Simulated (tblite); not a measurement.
C$_{4}$H$_{7}$As: frequency calculation

C$_{4}$H$_{7}$As, SMILES C=C1CC1[AsH2], computed with GFN1-xTB, R-SCC (tblite 0.8.0).

The geometry was optimised with GFN1-xTB.

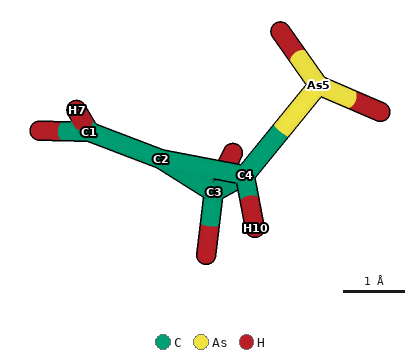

**Figure 1.** The structure (stick view, seen at a tilt; atoms are numbered from 1 in the order of the input). Bond lengths as drawn: As–C 1.96 Å, As–H 1.49 to 1.50 Å, C–C 1.31 to 1.52 Å and C–H 1.08 to 1.09 Å.

The input (run.py):
```python
import json
import numpy as np
from tblite.interface import Calculator
from tblite.interface import symbols_to_numbers
from ase.data import atomic_masses

symbols = list(map(str, np.loadtxt("molecule.xyz", skiprows=2, usecols=0, dtype=str, ndmin=1)))
numbers = np.array(symbols_to_numbers(symbols))
positions = np.loadtxt("molecule.xyz", skiprows=2, usecols=(1, 2, 3), ndmin=2) / 0.52917721

xtb = Calculator("GFN1-xTB", numbers, positions, charge=0, uhf=0)
xtb.set("verbosity", 0)
xtb.set("accuracy", 0.01)
sp = xtb.singlepoint()
h = 0.02  # bohr
n = positions.size
H, D = np.zeros((n, n)), np.zeros((n, 3))
for a in range(n):
    g, d = [], []
    for sign in (1, -1):
        x = positions.ravel().copy()
        x[a] += sign * h
        xtb.update(x.reshape(-1, 3))
        y = xtb.singlepoint()
        g.append(y.get('gradient').ravel())
        d.append(y.get('dipole'))
    H[a], D[a] = (g[0] - g[1]) / (2 * h), (d[0] - d[1]) / (2 * h)
mass = np.repeat(atomic_masses[numbers], 3)
H = (H + H.T) / 2 / np.sqrt(np.outer(mass, mass))
# project out translations and rotations
com = positions - atomic_masses[numbers] @ positions / atomic_masses[numbers].sum()
T = [np.tile(v, len(numbers)) for v in np.eye(3)] + [np.cross(com, v).ravel() for v in np.eye(3)]
U, sv, _ = np.linalg.svd((np.array(T) * np.sqrt(mass)).T)
Q = U[:, (sv > 1e-3 * sv.max()).sum():]
w, V = np.linalg.eigh(Q.T @ H @ Q)
freq = np.sign(w) * np.sqrt(np.abs(w)) * 5140.487
inten = (((Q @ V).T / np.sqrt(mass)) @ D) ** 2
inten = inten.sum(axis=1) * 974.88
print(f"E = {sp.get('energy'):.8f} Eh, max gradient {np.abs(sp.get('gradient')).max():.2e} Eh/bohr")
print("mode   frequency/cm^-1   IR/(km/mol)")
for i, (v, s) in enumerate(zip(freq, inten), 1):
    print(f"{i:4d} {v:14.2f} {s:14.3f}")
zpe = freq[freq > 0].sum() / 2 / 219474.63
print(f"imaginary modes: {(freq < -10).sum()}, zero-point energy {zpe:.6f} Eh = {zpe * 2625.4996:.4f} kJ/mol")
out = {k: np.asarray(sp.get(k)).tolist() for k in ("energy", "gradient", "charges", "dipole", "orbital-energies", "orbital-occupations")}
out.update(symbols=symbols, positions=(positions * 0.529177210903).tolist(), frequencies=freq.tolist(), intensities=inten.tolist(), zpe=zpe)
json.dump(out, open("results.json", "w"))
```

File molecule.xyz:
```
12
start geometry
C     -1.029006     1.750228     0.085744
C     -0.236619     0.723890     0.288718
C      0.105994    -0.437733     1.105134
C      0.886038    -0.097429    -0.157730
As     0.724945    -1.170563    -1.788772
H     -1.838098     1.990551     0.763835
H     -0.902405     2.412737    -0.760708
H     -0.557349    -1.296037     1.087567
H      0.592001    -0.283291     2.062922
H      1.874807     0.324609    -0.002091
H     -0.722266    -1.463417    -1.566488
H      1.101969    -2.453535    -1.118140
```

Hardware: 1 thread of Intel Xeon (Sapphire Rapids), 16 GiB of memory available, shared host.

Launched with:
```bash
python run.py
```

The program's output:
```
E = -14.52084598 Eh, max gradient 2.68e-05 Eh/bohr
mode   frequency/cm^-1   IR/(km/mol)
   1          95.43          1.620
   2         115.76          0.121
   3         234.57          2.644
   4         308.02          1.710
   5         378.68          1.212
   6         503.88         33.475
   7         660.71          1.110
   8         743.25         27.088
   9         768.74         16.890
  10         825.69         19.611
  11         840.48         26.726
  12         919.48         20.592
  13         950.04          3.972
  14         980.63          6.592
  15        1025.99          8.677
  16        1056.25         76.953
  17        1061.38         19.169
  18        1114.16         42.494
  19        1135.55          7.561
  20        1215.39         16.323
  21        1396.58          4.997
  22        1425.99          2.847
  23        1876.22         76.320
  24        2039.51        499.545
  25        2081.11        683.515
  26        3052.97         20.361
  27        3068.21         16.239
  28        3096.37         10.696
  29        3104.68         11.956
  30        3134.75         12.863
imaginary modes: 0, zero-point energy 0.089328 Eh = 234.5307 kJ/mol
```

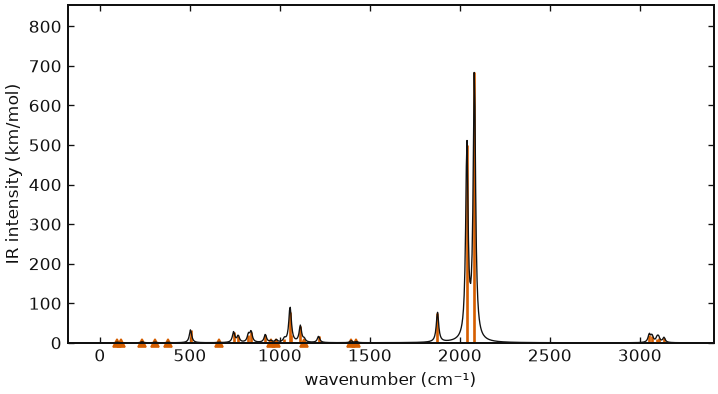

**Figure 2.** Harmonic infrared spectrum, unscaled: sticks (degenerate modes added up, dark ones marked on the axis) with a Lorentzian envelope of 16 cm⁻¹ full width, scaled to the tallest stick. 30 modes from 95 to 3135 cm⁻¹, none imaginary. The strongest line is at 2081 cm⁻¹ (684 km/mol).

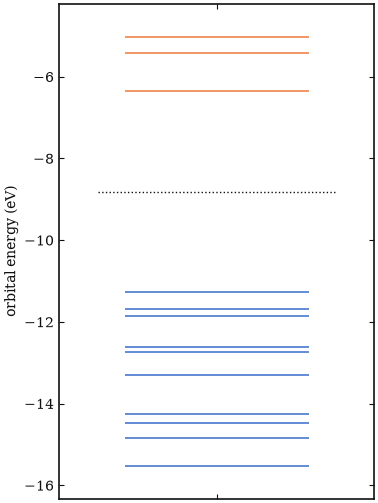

**Figure 3.** Orbital energies near the frontier; the dotted line parts filled from empty levels, and levels within 0.02 eV of each other stand side by side. Highest filled −11.27 eV, lowest empty −6.35 eV, 4.92 eV apart.

Summary:

```json
{"quantity": "outcome", "value": "converged"}
{"quantity": "total energy", "value": "−14.520846 hartree"}
{"quantity": "basis functions", "value": "39"}
{"quantity": "largest force", "value": "0.002 eV/Å"}
{"quantity": "HOMO", "value": "−11.27 eV"}
{"quantity": "LUMO", "value": "−6.35 eV"}
{"quantity": "zero-point energy", "value": "0.089328 hartree"}
{"quantity": "dipole moment", "value": "1.01 D"}
{"quantity": "wavenumbers, lowest and highest", "value": "95 and 3135 cm⁻¹"}
{"quantity": "wall time", "value": "0.58 s"}
{"quantity": "peak memory", "value": "0.068 GiB"}
```

Notes:

Settings chosen away from the usual ones: displacement. These settings are looser than, or depart from, a standard set-up, so the numbers are not reference values for this system.
